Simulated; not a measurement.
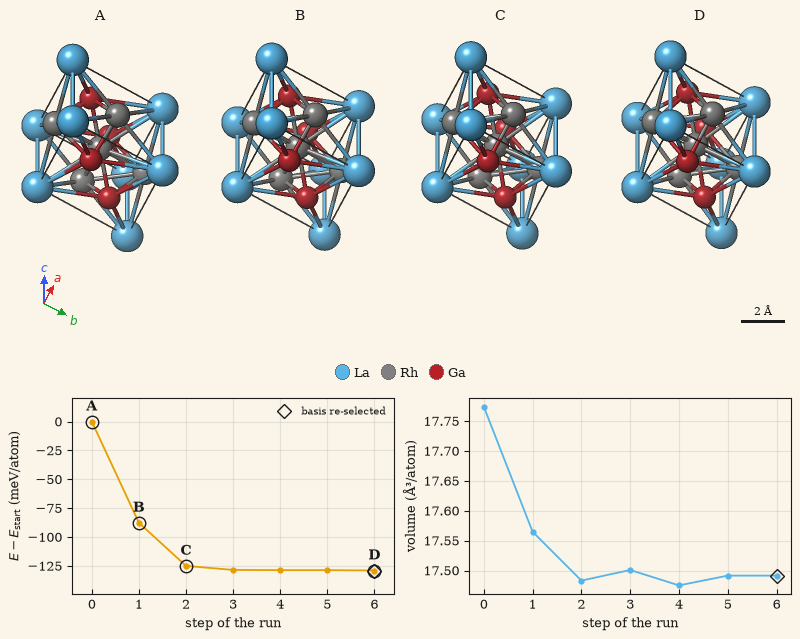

Frames of a relaxation of a crystal of LaGa$_{2}$Rh$_{3}$ (a generated structure, set up in P6/mmm), marked on the history of the run. Style: ball-and-stick. Shown: the cell of the calculation, from a free direction.

The start is a swapped structure.

These are results of DFT, PAW plane waves, r2SCAN, not measurements. Settings: plane-wave cutoff 500 eV; k-point mesh 7 × 7 × 10; occupations gaussian; smearing width 0.172 eV; no spin polarisation; cell and atoms relaxed; force threshold 0.03 eV/Å; at most 80 steps.

### Describe the path.

The atoms keep their places relative to the cell (all moves are under 0.005 Å). The drawn cell changes as follows: a = b 6.028 → 5.643 Å (−6.4 %), c 3.389 → 3.805 Å (+12.3 %); the volume changes by −1.6 %. Among the contacts that change: La–La 3.389 → 3.805 Å, Ga–La 3.480 → 3.258 Å, Rh–Rh 3.014 → 2.822 Å, Ga–Rh 2.429 → 2.505 Å. The space group stays P6/mmm (No. 191). The energy falls by 129 meV per atom in 5 accepted moves (6 points after the start). All forces vanish by symmetry, so only the cell relaxes. The pressure goes from 1.25 to −0.03 GPa. At 1 point the geometry stayed and the basis and grid were re-selected for the new cell (energy shift of 0.3 meV per atom at most each time). From step 0 to 1: volume −1.2 %, energy −87.7 meV per atom. From step 1 to 2: volume −0.5 %, energy −37.3 meV per atom. From step 2 to 6: energy −4.0 meV per atom.

The run behind this (6 atoms in its input) took 2.6 min of wall time on 2 threads of Arm Neoverse V2, with a peak memory of 0.85 GiB. Command: `dft run input.yaml --threads 2 --pin off --max-ram 2560MiB --backend cpu --events-out ev --progress --plain --runs-dir out`. The host was shared, and the program was a development build.
